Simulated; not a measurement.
# SbAsN2: what a guessed cell relaxes into, part 2 of 4

Where does this trial cell of SbAsN2 go when cell and atoms are let free?

DFT PBE, scalar-relativistic, plane waves, PAW.

### 3 Coarse relaxation

Contents of input.yaml:

```yaml
crystal:
  lattice:
    - [3.07584509, 0.0, 0.0]
    - [-1.53792255, 2.66375999, 0.0]
    - [0.0, 0.0, 8.36021591]
  atoms:
    - { symbol: Sb, position: [0.0, 0.0, 0.5] }
    - { symbol: As, position: [0.66666667, 0.33333333, 0.0] }
    - { symbol: "N", position: [0.66666667, 0.33333333, 0.31] }
    - { symbol: "N", position: [0.66666667, 0.33333333, 0.69] }
basis:
  ecutwfc: 420
kpoints:
  mp_grid: { grid: [6, 6, 2] }
hamiltonian:
  xc: pbe
scf:
  occupations: { method: gaussian, width: 0.1 }
  lower_state_search: "off"
output:
  forces: true
  stress: true
  eigenvalues: true
relax:
  adjacent_minimum: "off"
  f_tol: 0.04
  max_steps: 70
  cell: { stress_tol: 0.4 }
```

Command:

```sh
$ dft run input.yaml --threads 1 --pin off --max-ram 2560MiB --backend cpu --events-out ev --progress --plain --runs-dir out
```

Log:

```text
Warning: RAYON_NUM_THREADS=1 ignored (pool sized by the plan → 1); use --threads N
Engine: dft, x86_64-unknown-linux-gnu
Pseudopotentials: kind: paw
Pseudopotential: Sb, paw, valence charge 15, recommended cutoff 420 eV (normal), Sb.paw
Pseudopotential: As, paw, valence charge 15, recommended cutoff 420 eV (normal), As.paw
Pseudopotential: N, paw, valence charge 5, recommended cutoff 420 eV (normal), N.paw
Functional definition: PBE
  parameter kappa = 0.804
  parameter beta = 0.06672455060314922
  exchange = pbe_x(kappa = kappa, mu = beta*pi^2/3)
  correlation = pbe_c(beta = beta)
Crystal: 4 atoms, lattice volume = 68.498 Å³
Basis set: ecut = 420 eV, 1335 PW (Γ), exchange–correlation on 48×48×120 points (8 copies of the dense FFT grid, shifted against one another)
Bands: 24, of which v1, the nominal top of the filled ones, is band 20 counted from 1 (19 counted from 0)
Symmetry: 12 space group operations
Space group: P-6m2 (ITA 187), of the structure as read, at distance tolerance 4.1e-5 Å
k-points: 14 of 72 (time reversal used)
Non-local potential: Sb, projectors of the file, l = 0: 2, l = 1: 2, l = 2: 2, l = 3: 2
Non-local potential: As, projectors of the file, l = 0: 2, l = 1: 2, l = 2: 3, l = 3: 1
Non-local potential: N, projectors of the file, l = 0: 2, l = 1: 2, l = 2: 1
PAW form: soft (Blöchl's): semilocal exchange-correlation on the pseudo side does not see the compensation charge
PAW one-centre angular grid: Sb, 590 points (default); XC on 64 Gauss nodes
PAW one-centre angular grid: As, 590 points (default); XC on 64 Gauss nodes
PAW one-centre angular grid: N, 110 points (default); XC on 64 Gauss nodes
Initial density: superposition of atomic densities (neutral atoms: chi_scale 0, normalization atom), corrected by the library's trained network
Initial wavefunctions: pseudopotential atomic-orbital guess
Functional: x = pbe(κ = 0.804, μ = 0.2195149727645171), c = pbe(β = 0.06672455060314922)
SCF iter   1: F=—  HF=-12102.304793 eV  |F-HF|=—  |Δ(HF+E_count)|=         —  Δρ=7.64e-3  dr2=3.34e-1  ethr=1.77e-3  ⟨swp⟩=5.9  Hψ=1518  notcnv=0
preconditioner: auto → Kerker (q_TF=auto, 2.494 Å⁻¹)  [metal: Δε(μ)=0.026 eV  Ē_g=8.078 eV  σ=0.100 eV  W_gap=0.14  n_scr=24 (ndim 8)  ℏωp=20.1 eV  f_vac=0.010  D(μ)=3.05/eV (n_scr^D=36)]
SCF iter   2: F=—  HF=-12102.286276 eV  |F-HF|=—  |Δ(HF+E_count)|=   1.85e-2  Δρ=4.72e-3  dr2=1.40e-1  ethr=8.36e-4  ⟨swp⟩=1.0  Hψ=448  notcnv=0
SCF iter   3: F=—  HF=-12102.274172 eV  |F-HF|=—  |Δ(HF+E_count)|=   1.21e-2  Δρ=2.69e-3  dr2=1.53e-2  ethr=3.51e-4  ⟨swp⟩=1.6  Hψ=346  notcnv=0
SCF iter   4: F=—  HF=-12102.273491 eV  |F-HF|=—  |Δ(HF+E_count)|=   6.81e-4  Δρ=7.97e-4  dr2=1.15e-3  ethr=3.82e-5  ⟨swp⟩=1.1  Hψ=367  notcnv=0
SCF iter   5: F=—  HF=-12102.273490 eV  |F-HF|=—  |Δ(HF+E_count)|=   1.33e-6  Δρ=3.76e-4  dr2=4.69e-4  ethr=2.88e-6  ⟨swp⟩=1.4  Hψ=348  notcnv=0
SCF iter   6: F=—  HF=-12102.273494 eV  |F-HF|=—  |Δ(HF+E_count)|=   4.47e-6  Δρ=2.09e-4  dr2=1.52e-4  ethr=1.17e-6  ⟨swp⟩=2.2  Hψ=615  notcnv=0
SCF iter   7: F=—  HF=-12102.273491 eV  |F-HF|=—  |Δ(HF+E_count)|=   3.05e-6  Δρ=3.79e-5  dr2=1.39e-6  ethr=3.79e-7  ⟨swp⟩=1.2  Hψ=381  notcnv=0
SCF iter   8: F=—  HF=-12102.273475 eV  |F-HF|=—  |Δ(HF+E_count)|=   1.65e-5  Δρ=1.93e-5  dr2=8.84e-7  ethr=3.49e-9  ⟨swp⟩=2.0  Hψ=613  notcnv=0
SCF iter   9: F=-12102.273475 eV  HF=-12102.273475 eV  |F-HF|=3.37e-8  |Δ(HF+E_count)|=   1.05e-7  Δρ=3.68e-6  dr2=4.46e-8  ethr=2.50e-10  ⟨swp⟩=4.1  Hψ=1216  notcnv=0
SCF 1 converged in 9 iterations: F = -12102.273475 eV  dr2 = 4.46e-8
relax step   1: F+E_penalty+E_count = -12102.27347499 eV  Δ(F+E_penalty+E_count) = +0.000e0 eV  max|allowed force component| = 2.551e0 eV/Å  Δτ_max = 0.0000 Å  P = -10.920 GPa  Ω = 68.498 Å³  (9 SCF iters, dr2 threshold 1.00e-7 eV, accepted)
Crystal: 4 atoms, lattice volume = 66.547 Å³
Basis set: ecut = 420 eV, 1275 PW (Γ), exchange–correlation on 48×48×120 points (8 copies of the dense FFT grid, shifted against one another)
Initial density: handed on by an earlier stage of this run
Initial wavefunctions: those handed on with the density
iter 1 solved again at ethr=1.64e-3 eV; its pass at ethr=3.10e-3 eV (dr2=6.57e-1 eV) is discarded
SCF iter   1: F=—  HF=-12103.690756 eV  |F-HF|=—  |Δ(HF+E_count)|=         —  Δρ=2.63e-2  dr2=6.63e-1  ethr=1.64e-3  ⟨swp⟩=1.0  Hψ=1952  notcnv=0
preconditioner: auto → Resta (q_TF=auto, 2.506 Å⁻¹)  ε∞=6.6  [insulator: Δε(μ)=0.350 eV  Ē_g=8.606 eV  σ=0.100 eV  W_gap=0.75  n_scr=24 (ndim 8)  ℏωp=20.4 eV  f_vac=0.010  D(μ)=1.50/eV (n_scr^D=4)  ε∞_Penn≈6.6]
SCF iter   2: F=—  HF=-12103.573779 eV  |F-HF|=—  |Δ(HF+E_count)|=   1.17e-1  Δρ=8.21e-3  dr2=5.98e-2  ethr=1.64e-3  ⟨swp⟩=2.0  Hψ=462  notcnv=0
preconditioner: auto → Kerker (q_TF=auto, 2.506 Å⁻¹)  [metal: Δε(μ)=0.026 eV  Ē_g=8.540 eV  σ=0.100 eV  W_gap=0.14  n_scr=24 (ndim 8)  ℏωp=20.4 eV  f_vac=0.010 (ignored in choosing the arm: the first look at the density read no void)  D(μ)=2.53/eV (n_scr^D=24)]
SCF iter   3: F=—  HF=-12103.567725 eV  |F-HF|=—  |Δ(HF+E_count)|=   6.05e-3  Δρ=4.57e-3  dr2=3.72e-2  ethr=1.50e-4  ⟨swp⟩=1.6  Hψ=439  notcnv=0
SCF iter   4: F=—  HF=-12103.565899 eV  |F-HF|=—  |Δ(HF+E_count)|=   1.83e-3  Δρ=1.34e-3  dr2=1.24e-3  ethr=9.29e-5  ⟨swp⟩=1.0  Hψ=343  notcnv=0
SCF iter   5: F=—  HF=-12103.565888 eV  |F-HF|=—  |Δ(HF+E_count)|=   1.15e-5  Δρ=6.01e-4  dr2=3.27e-4  ethr=3.10e-6  ⟨swp⟩=1.6  Hψ=476  notcnv=0
SCF iter   6: F=—  HF=-12103.565876 eV  |F-HF|=—  |Δ(HF+E_count)|=   1.17e-5  Δρ=1.75e-4  dr2=4.01e-5  ethr=8.18e-7  ⟨swp⟩=2.0  Hψ=580  notcnv=0
SCF iter   7: F=—  HF=-12103.565865 eV  |F-HF|=—  |Δ(HF+E_count)|=   1.10e-5  Δρ=3.79e-5  dr2=9.92e-7  ethr=1.00e-7  ⟨swp⟩=2.0  Hψ=580  notcnv=0
SCF iter   8: F=-12103.565866 eV  HF=-12103.565866 eV  |F-HF|=3.18e-8  |Δ(HF+E_count)|=   6.64e-7  Δρ=1.07e-5  dr2=1.23e-7  ethr=1.00e-9  ⟨swp⟩=6.3  Hψ=1522  notcnv=0
SCF 2 converged in 8 iterations: F = -12103.565866 eV  dr2 = 1.23e-7
relax step   2: F+E_penalty+E_count = -12103.56586578 eV  Δ(F+E_penalty+E_count) = -1.292e0 eV  max|allowed force component| = 1.480e0 eV/Å  Δτ_max = 0.0976 Å  P = -10.301 GPa  Ω = 66.547 Å³  energy of the carried Pulay correction = +3.750e-3 eV  (8 SCF iters, dr2 threshold 4.00e-7 eV, accepted)
Crystal: 4 atoms, lattice volume = 63.338 Å³
Basis set: ecut = 420 eV, 1249 PW (Γ), exchange–correlation on 48×48×120 points (8 copies of the dense FFT grid, shifted against one another)
iter 1 solved again at ethr=4.65e-4 eV; its pass at ethr=3.10e-3 eV (dr2=1.86e-1 eV) is discarded
SCF iter   1: F=—  HF=-12104.289487 eV  |F-HF|=—  |Δ(HF+E_count)|=         —  Δρ=1.57e-2  dr2=1.92e-1  ethr=4.65e-4  ⟨swp⟩=1.0  Hψ=1899  notcnv=0
preconditioner: auto → Kerker (q_TF=auto, 2.527 Å⁻¹)  [metal: Δε(μ)=0.023 eV  Ē_g=9.100 eV  σ=0.100 eV  W_gap=0.13  n_scr=24 (ndim 8)  ℏωp=20.9 eV  f_vac=0.004  D(μ)=2.84/eV (n_scr^D=24)]
SCF iter   2: F=—  HF=-12104.252642 eV  |F-HF|=—  |Δ(HF+E_count)|=   3.68e-2  Δρ=6.61e-3  dr2=5.17e-2  ethr=4.65e-4  ⟨swp⟩=2.0  Hψ=453  notcnv=0
preconditioner: auto → Resta (q_TF=auto, 2.527 Å⁻¹)  ε∞=6.3  [insulator: Δε(μ)=0.349 eV  Ē_g=9.089 eV  σ=0.100 eV  W_gap=0.52  n_scr=24 (ndim 8)  ℏωp=20.9 eV  f_vac=0.005  D(μ)=3.12/eV (n_scr^D=36)  ε∞_Penn≈6.3]
SCF iter   3: F=—  HF=-12104.241952 eV  |F-HF|=—  |Δ(HF+E_count)|=   1.07e-2  Δρ=1.56e-3  dr2=2.50e-3  ethr=1.29e-4  ⟨swp⟩=2.0  Hψ=488  notcnv=0
SCF iter   4: F=—  HF=-12104.242043 eV  |F-HF|=—  |Δ(HF+E_count)|=   9.11e-5  Δρ=5.10e-4  dr2=2.43e-4  ethr=6.24e-6  ⟨swp⟩=2.0  Hψ=541  notcnv=0
SCF iter   5: F=—  HF=-12104.241816 eV  |F-HF|=—  |Δ(HF+E_count)|=   2.28e-4  Δρ=2.82e-4  dr2=6.25e-5  ethr=6.07e-7  ⟨swp⟩=2.0  Hψ=606  notcnv=0
SCF iter   6: F=—  HF=-12104.241837 eV  |F-HF|=—  |Δ(HF+E_count)|=   2.13e-5  Δρ=1.06e-4  dr2=1.21e-5  ethr=1.56e-7  ⟨swp⟩=2.0  Hψ=575  notcnv=0
SCF iter   7: F=—  HF=-12104.241836 eV  |F-HF|=—  |Δ(HF+E_count)|=   8.05e-7  Δρ=2.28e-5  dr2=6.98e-7  ethr=3.02e-8  ⟨swp⟩=2.0  Hψ=421  notcnv=0
SCF iter   8: F=-12104.241837 eV  HF=-12104.241837 eV  |F-HF|=1.28e-8  |Δ(HF+E_count)|=   1.83e-7  Δρ=4.72e-6  dr2=1.81e-8  ethr=1.00e-9  ⟨swp⟩=5.8  Hψ=1400  notcnv=0
SCF 3 converged in 8 iterations: F = -12104.241837 eV  dr2 = 1.81e-8
relax step   3: F+E_penalty+E_count = -12104.24183663 eV  Δ(F+E_penalty+E_count) = -6.760e-1 eV  max|allowed force component| = 2.204e-1 eV/Å  Δτ_max = 0.0444 Å  P = -5.842 GPa  Ω = 63.338 Å³  energy of the carried Pulay correction = +1.016e-2 eV  (8 SCF iters, dr2 threshold 4.00e-7 eV, accepted)
[... from here on, the SCF cycles and remarks between the steps are left out ...]
relax step   4: F+E_penalty+E_count = -12104.65999731 eV  Δ(F+E_penalty+E_count) = -4.182e-1 eV  max|allowed force component| = 6.151e-1 eV/Å  Δτ_max = 0.0532 Å  P = -3.092 GPa  Ω = 60.324 Å³  energy of the carried Pulay correction = +1.647e-2 eV  (7 SCF iters, dr2 threshold 4.00e-7 eV, accepted)
relax step   5: F+E_penalty+E_count = -12104.86749186 eV  Δ(F+E_penalty+E_count) = -2.075e-1 eV  max|allowed force component| = 1.077e-1 eV/Å  Δτ_max = 0.0864 Å  P = +2.494 GPa  Ω = 57.472 Å³  energy of the carried Pulay correction = +2.273e-2 eV  (7 SCF iters, dr2 threshold 4.00e-7 eV, accepted)
relax step   6: F+E_penalty+E_count = -12104.88207881 eV  Δ(F+E_penalty+E_count) = -1.459e-2 eV  max|allowed force component| = 4.957e-2 eV/Å  Δτ_max = 0.0087 Å  P = -0.306 GPa  Ω = 59.051 Å³  energy of the carried Pulay correction = +1.923e-2 eV  (7 SCF iters, dr2 threshold 4.00e-7 eV, accepted)
relax step   7: F+E_penalty+E_count = -12104.90685026 eV  Δ(F+E_penalty+E_count) = -2.477e-2 eV  max|allowed force component| = 7.842e-2 eV/Å  Δτ_max = 0.0192 Å  P = -0.195 GPa  Ω = 59.555 Å³  energy of the carried Pulay correction = +1.813e-2 eV  (7 SCF iters, dr2 threshold 4.00e-7 eV, accepted)
relax step   8: F+E_penalty+E_count = -12104.93457046 eV  Δ(F+E_penalty+E_count) = -2.772e-2 eV  max|allowed force component| = 1.642e-1 eV/Å  Δτ_max = 0.0493 Å  P = +0.171 GPa  Ω = 61.149 Å³  energy of the carried Pulay correction = +1.472e-2 eV  (6 SCF iters, dr2 threshold 4.00e-7 eV, accepted)
relax step   9: F+E_penalty+E_count = -12104.94668944 eV  Δ(F+E_penalty+E_count) = -1.212e-2 eV  max|allowed force component| = 1.012e-1 eV/Å  Δτ_max = 0.0207 Å  P = -0.426 GPa  Ω = 60.667 Å³  energy of the carried Pulay correction = +1.574e-2 eV  (6 SCF iters, dr2 threshold 4.00e-7 eV, accepted)
relax step  10: F+E_penalty+E_count = -12104.94836477 eV  Δ(F+E_penalty+E_count) = -1.675e-3 eV  max|allowed force component| = 1.612e-2 eV/Å  Δτ_max = 0.0106 Å  P = +0.057 GPa  Ω = 60.255 Å³  energy of the carried Pulay correction = +1.662e-2 eV  (6 SCF iters, dr2 threshold 4.00e-7 eV, accepted)
relax step  11: F+E_penalty+E_count = -12104.94795605 eV  Δ(F+E_penalty+E_count) = +4.087e-4 eV  max|allowed force component| = 3.029e-2 eV/Å  Δτ_max = 0.0042 Å  P = -0.072 GPa  Ω = 60.498 Å³  energy of the carried Pulay correction = +1.610e-2 eV  (6 SCF iters, dr2 threshold 4.00e-7 eV, accepted)
relax step  12: F+E_penalty+E_count = -12104.94870335 eV  Δ(F+E_penalty+E_count) = -7.473e-4 eV  max|allowed force component| = 1.581e-3 eV/Å  Δτ_max = 0.0029 Å  P = -0.016 GPa  Ω = 60.389 Å³  energy of the carried Pulay correction = +1.633e-2 eV  (6 SCF iters, dr2 threshold 4.00e-7 eV, accepted)
Basis set: ecut = 420 eV, 1221 PW (Γ), exchange–correlation on 48×48×90 points (8 copies of the dense FFT grid, shifted against one another)
Initial wavefunctions: pseudopotential atomic-orbital guess (no wavefunctions were taken with the density)
iter 1 solved again at ethr=1.65e-7 eV; its pass at ethr=3.10e-3 eV (dr2=6.58e-5 eV) is discarded
SCF iter   1: F=—  HF=-12104.960077 eV  |F-HF|=—  |Δ(HF+E_count)|=         —  Δρ=5.79e-4  dr2=2.41e-5  ethr=1.65e-7  ⟨swp⟩=2.6  Hψ=2243  notcnv=0
preconditioner: auto → Resta (q_TF=auto, 2.547 Å⁻¹)  ε∞=5.7  [insulator: Δε(μ)=0.408 eV  Ē_g=9.880 eV  σ=0.100 eV  W_gap=0.66  n_scr=22 (ndim 8)  ℏωp=21.4 eV  f_vac=0.002  D(μ)=2.21/eV (n_scr^D=22)  ε∞_Penn≈5.7]
SCF iter   2: F=—  HF=-12104.960169 eV  |F-HF|=—  |Δ(HF+E_count)|=   9.23e-5  Δρ=3.00e-4  dr2=5.28e-6  ethr=6.03e-8  ⟨swp⟩=2.0  Hψ=450  notcnv=0
SCF iter   3: F=—  HF=-12104.960213 eV  |F-HF|=—  |Δ(HF+E_count)|=   4.40e-5  Δρ=3.13e-5  dr2=1.28e-7  ethr=1.32e-8  ⟨swp⟩=2.0  Hψ=477  notcnv=0
SCF iter   4: F=—  HF=-12104.960217 eV  |F-HF|=—  |Δ(HF+E_count)|=   3.43e-6  Δρ=3.89e-6  dr2=3.04e-9  ethr=3.19e-10  ⟨swp⟩=2.0  Hψ=617  notcnv=0
iter 5 did not close the SCF: its close was put off for the readings that it lacked (scf_convergence_deferred on its scf_iter line)
SCF iter   5: F=-12104.960217 eV  HF=-12104.960217 eV  |F-HF|=4.13e-10  |Δ(HF+E_count)|=   3.37e-9  Δρ=1.40e-6  dr2=5.97e-10  ethr=7.61e-12  ⟨swp⟩=2.0  Hψ=619  notcnv=0
SCF iter   6: F=-12104.960217 eV  HF=-12104.960217 eV  |F-HF|=2.55e-11  |Δ(HF+E_count)|=  5.91e-10  Δρ=2.95e-7  dr2=3.83e-11  ethr=1.49e-12  ⟨swp⟩=2.4  Hψ=1132  notcnv=0
SCF 13 converged in 6 iterations: F = -12104.960217 eV  dr2 = 3.83e-11
relax step  13: F+E_penalty+E_count = -12104.96021656 eV  Δ(F+E_penalty+E_count) = -1.151e-2 eV  max|allowed force component| = 4.165e-8 eV/Å  Δτ_max = 0.0000 Å  P = +0.191 GPa  Ω = 60.389 Å³  stress off target by 3.86e-1 GPa  SCF on the basis re-selected at this cell (its energy is not comparable with the rows above)  (6 SCF iters)
basis re-selected at this cell: Δ(F+E_penalty+E_count) = -1.151e-2 eV, ΔP = +0.207 GPa vs the last step (what re-selecting the basis moved, of the pressure what is left beyond the Pulay correction that the steps carried, after the strain that the cell walked since its last selection, with what the two solves' SCF thresholds leave and, on support functions, any second-order correction that the steps lacked; it is no measure of the basis error at this ecutwfc). The dense FFT grid was sized anew with the basis: this SCF ran on 24×24×45 points, the steps before it on 24×24×60, so part of this shift can come from that change (see relax.cell in the input reference). This SCF's stress stands 3.86e-1 GPa from its target on what of the cell is left free (relax.cell.stress_tol is 4.00e-1 GPa) and its largest allowed force component is 4.17e-8 eV/Å (relax.f_tol is 4.00e-2 eV/Å): within both
SCF converged after 6 iterations
Free energy (F): -12104.960217 eV
Harris-Foulkes:  -12104.960217 eV  (|F-HF|=2.55e-11)
Internal energy: -12104.949144 eV  (E = F + TS)
E sigma→0 (E₀):  -12104.954680 eV
Entropy (-TS):   -0.011072 eV (-2.768 meV/atom)
Fermi energy:    11.364615 eV
--- Per-component energies (eV) ---
  E_band       = -360.181465
  E_kinetic    = 563.898681
  E_local      = -3447.289420  (includes V_loc(G=0)·N_el)
  E_nonlocal   = -212.186959
  E_hartree    = 1682.152454
  E_xc         = -336.047915
  E_vxc        = -325.969360  (∫ρ·V_xc dr)
  E_paw        = -6666.025475  (= ΣΔE_a)
  E_vpaw       = -302.939491  (= ΣTr[D̂ρ^β])
  E_aug_tail   = 0.000184  (compensation charges beyond the density's cutoff)
  E_ewald      = -3689.450694
  E_smearing   = -0.011072  (= −TS)
  E_closure    = 0.000000  (closes the sum)
  Σ components = -12104.960217   (vs F -12104.960217, Δ=0.00e0)
--- Forces (eV/Å), atoms counted from 1 ---
  atom   1  Sb     0.00000000    -0.00000000     0.00000000
  atom   2  As    -0.00000000     0.00000000    -0.00000000
  atom   3  N     -0.00000000     0.00000000    -0.00000004
  atom   4  N     -0.00000000     0.00000000     0.00000004
  max |Σ_I F_I| component: 5.39e-17 eV/Å
--- Stress (GPa, compression-positive) ---
        0.385942      -0.000000      -0.000000
       -0.000000       0.385942       0.000000
       -0.000000       0.000000      -0.198064
  P = ⅓ Tr σ = 0.1913 GPa (1.913 kbar)
--- Band table (eV; the first three rows and the last of 14) ---
  k-point 0: bands = ["-25.1015", "-25.0623", "-25.0623", "-25.0407", "-25.0407", "-18.9186", "-18.9186", "-18.8646", "-18.7963", "-18.7963", "-6.7170", "-4.1573", "-1.5370", "5.2020", "6.1377", "8.2505", "8.2505", "9.3990", "9.3990", "10.8640", "13.6312", "14.6870", "14.6870", "16.4823"]
  k-point 1: bands = ["-25.1015", "-25.0623", "-25.0623", "-25.0407", "-25.0407", "-18.9186", "-18.9186", "-18.8646", "-18.7963", "-18.7963", "-6.5247", "-4.8838", "0.4703", "1.7921", "8.4260", "8.4260", "8.9892", "9.1260", "9.1260", "10.0447", "14.2881", "15.1019", "15.1019", "16.2846"]
  k-point 2: bands = ["-25.0999", "-25.0636", "-25.0626", "-25.0408", "-25.0376", "-18.9263", "-18.8929", "-18.8475", "-18.8138", "-18.7999", "-6.3601", "-3.9222", "-1.1854", "4.3998", "6.3081", "7.7682", "7.7964", "8.1911", "9.2836", "10.7995", "13.1224", "14.0779", "14.8699", "14.9801"]
  k-point 13: bands = ["-25.0942", "-25.0658", "-25.0658", "-25.0339", "-25.0339", "-18.8887", "-18.8594", "-18.8541", "-18.8329", "-18.7970", "-4.2563", "-3.5160", "1.2554", "2.5670", "4.1971", "4.2124", "5.4023", "6.5946", "9.7844", "10.4223", "11.6661", "12.1611", "13.3846", "16.2148"]
--- Relaxed structure (12 steps of the walk, 12 accepted, 1 SCFs on fresh bases) ---
  F+E_penalty+E_count = -12104.96021656 eV   max|allowed force component| = 4.165e-8 eV/Å   (the final SCF, on the basis selected at the relaxed cell)
  cell:  # Å, volume = 60.3894 Å³
    - [3.270071339919846, 3.069037045155932e-9, 8.926904424625311e-18]
    - [-1.6350356726177875, 2.831964851023487, -4.463452219568308e-18]
    - [2.4263526334613608e-17, 5.574851540397245e-34, 6.521026117171405]
  atoms:
    - { symbol: Sb, position: [-4.62592928305783e-17, 9.251858400679536e-18, 0.5] }
    - { symbol: As, position: [0.6666666666666666, 0.33333333333333337, -1.9452885861272622e-19] }
    - { symbol: N, position: [0.6666666666666666, 0.33333333333333337, 0.30464416470085043] }
    - { symbol: N, position: [0.6666666666666666, 0.33333333333333337, 0.6953558352991493] }
```

Wall time 33 s (1 thread of Intel Xeon at 2.70GHz, shared host); peak memory 0.36 GiB.

Relaxation path:

```
step  energy from step 1 (eV/cell)  largest force component (eV/Å)  pressure (GPa)  volume (Å³)
   1                        0.0000                          2.5512          -10.92        68.50
   2                       -1.2924                          1.4797          -10.30        66.55
   3                       -1.9684                          0.2204           -5.84        63.34
   4                       -2.3865                          0.6151           -3.09        60.32
   5                       -2.5940                          0.1077            2.49        57.47
   6                       -2.6086                          0.0496           -0.31        59.05
   7                       -2.6334                          0.0784           -0.19        59.56
   8                       -2.6611                          0.1642            0.17        61.15
   9                       -2.6732                          0.1012           -0.43        60.67
  10                       -2.6749                          0.0161            0.06        60.26
  11                       -2.6745                          0.0303           -0.07        60.50
  12                       -2.6752                          0.0016           -0.02        60.39
  13                       -2.6867                          0.0000            0.19        60.39
```

Step 1 is the start. Step 13 repeats the geometry before it on a plane-wave basis chosen anew for that cell, so its energy need not be comparable with the rows above.

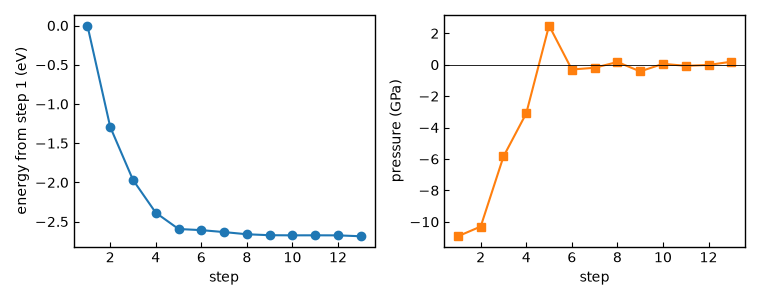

Energy and pressure along the relaxation.

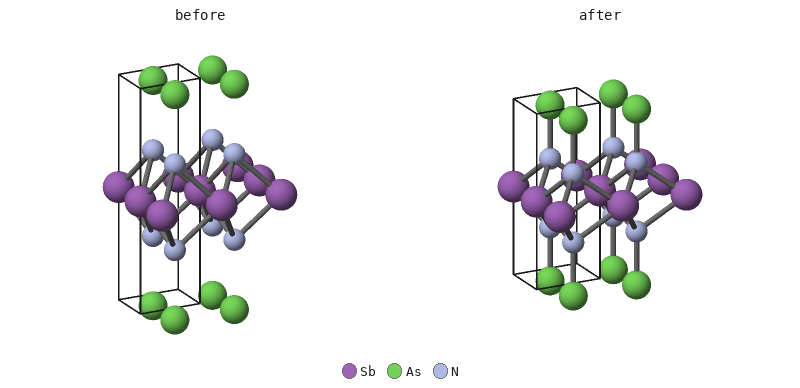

The structure before (left) and after (right) the relaxation, drawn at the same scale.

|  | before | after | change |
| --- | --- | --- | --- |
| a (Å) | 3.076 | 3.270 | +6.3 % |
| b (Å) | 3.076 | 3.270 | +6.3 % |
| c (Å) | 8.360 | 6.521 | -22.0 % |
| volume (Å³/atom) | 17.12 | 15.10 | -11.8 % |
| shortest distance (Å) | 2.383 | 1.987 | -16.6 % |
| space group (0.01 Å) | P-6m2 | P-6m2 | same |

The run keeps the 12 symmetry operations of the start, so it could not have lowered the symmetry.

(Continued in part 3 of 4.)
